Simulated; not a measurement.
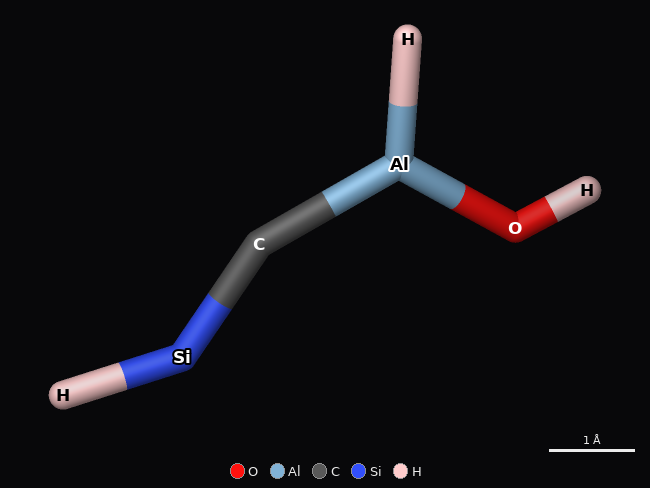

A stick model of a molecule.

The computed structure is the end point of a PBE0-D4/def2-TZVP optimisation. No frequency run is at hand to confirm it as a minimum.

**Which formula does it have?**

CH3AlOSi, 7 atoms: 1 carbon, 3 hydrogen, 1 aluminium, 1 oxygen and 1 silicon.

**Write the SMILES.**

[OH][AlH][C]#[SiH]

**How many atoms are distinct by symmetry?**

7: 1 O, 1 Al, 1 C, 1 Si, 1 H, 1 H, 1 H.

**Give the symmetry (Schoenflies symbol).**

Cs.

**Name functional groups in it.**

Among them: Si–H bond.

The parts below concern this one geometry. Atoms keep their numbers from picture to picture.

**Geometry**

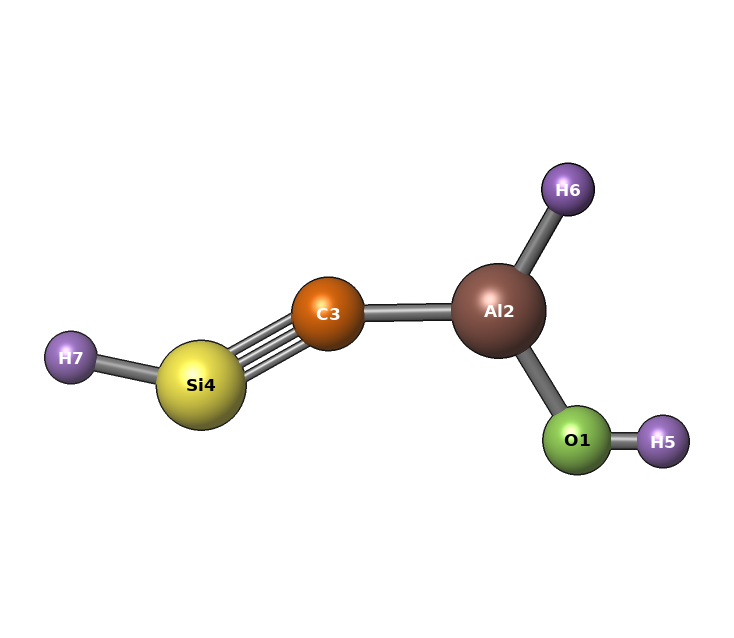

Numbered structure. No frequency run is at hand to confirm it as a minimum.

Which atoms are bonded, and how long are the bonds?

```json
{"bond": "O1–Al2", "length (Å)": "1.699"}
{"bond": "O1–H5", "length (Å)": "0.956"}
{"bond": "Al2–C3", "length (Å)": "1.900"}
{"bond": "Al2–H6", "length (Å)": "1.583"}
{"bond": "C3–Si4", "length (Å)": "1.638"}
{"bond": "Si4–H7", "length (Å)": "1.483"}
```

**Electronic properties**

No frequency run is at hand to confirm it as a minimum. Properties computed with RKS PBE0-D4/def2-TZVPP.

Computed properties:

- HOMO energy (Kohn–Sham orbital): −6.99 eV
- LUMO energy (Kohn–Sham orbital): −2.93 eV
- HOMO–LUMO gap: 4.06 eV
- dispersion correction: −12.0 kJ/mol

**Charges**

The questions are on Mulliken charges. No frequency run is at hand to confirm it as a minimum. Level of theory: RKS PBE0-D4/def2-TZVP.

**Which atom carries the highest charge (most positive or least negative)?**

Al2 (0.49 e).

**And the lowest?**

O1 (−0.54 e).

List the Mulliken charges.

| atom | value (e) |
| --- | --- |
| O1 | −0.54 |
| Al2 | 0.49 |
| C3 | −0.30 |
| Si4 | 0.08 |
| H5 | 0.31 |
| H6 | −0.10 |
| H7 | 0.06 |

**Dipole moment**

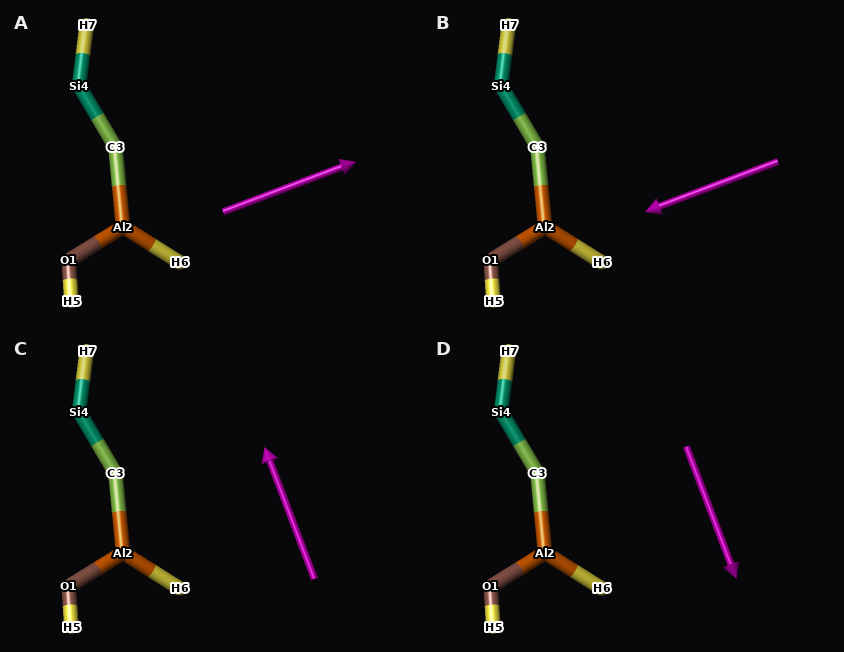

The same molecule four times, each with an arrow. No frequency run is at hand to confirm it as a minimum. Properties computed with RKS PBE0-D4/def2-TZVP.

**Which arrow points along the dipole moment, from the negative to the positive end?**

C. The dipole moment is 1.33 D; it points from the side of H5, H6 to the side of H7 (the outermost atoms at the two ends).

Mulliken values depend strongly on the basis set and can even reverse the polarity of a bond.

Wall times with 7 atoms in the input: PBE0-D4/def2-TZVPP, 2.9 s; PBE0-D4/def2-TZVP relaxation, 64 s. They ran on 2 threads of Arm Neoverse V1. Launch command: `dft run in.yaml --threads 2 --pin off --events-out ev --progress --plain --max-ram 4352MiB`. This isn't a like-for-like benchmark. The hosts were shared, and the program was a development build.
